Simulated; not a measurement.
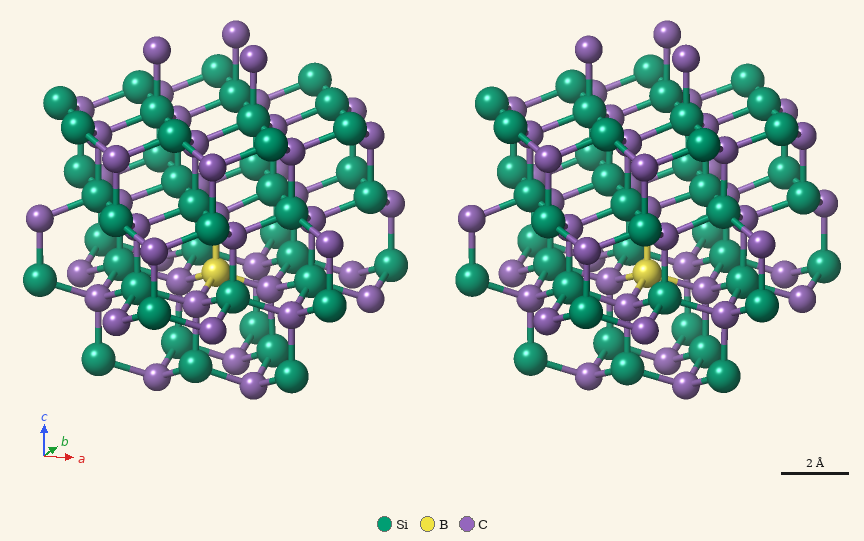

Two geometries of a defect cell of composition Si47BC48, drawn at one scale. One is the start of a relaxation, the other its converged end. Style: ball-and-stick. Shown: the atoms within 5.8 Å of the atom that moves most (axes of the cell of the calculation (origin shifted)), slightly off an axis.

Computed with DFT, PBEsol, PAW, plane waves. (plane-wave cutoff 420 eV; k-point mesh 1 × 1 × 1; mesh shifted by (0.25, 0.25, 0.25); collinear spin; atoms relaxed in a fixed cell; force threshold 0.03 eV/Å; at most 80 steps)

**Which of the two is the end point?**

The left one is the relaxed one. After 4 geometry steps the energy has fallen by 2.079 eV per cell of the calculation. The largest force component goes from 2.2 to 0.015 eV/Å. The atom that moves furthest is a C atom (0.18 Å along −c). By element the largest moves are C 0.18 Å, Si 0.08 Å, B 0.05 Å. The lattice vectors keep their values. Some distances before and after: B–C 1.954 → 1.745 Å, B–C 1.882 → 1.738 Å, B–C 1.858 → 1.758 Å, C–Si 1.794 → 1.884 Å. Bond angles that change, for instance: C–Si–C 107.0° → 113.2°, Si–C–Si 112.4° → 106.4°, Si–C–B 107.0° → 112.6°. The run took 8.2 s on 1 × NVIDIA GB300 Max-Q with 8 threads of Arm Neoverse-V2, peak memory 1.9 GiB.
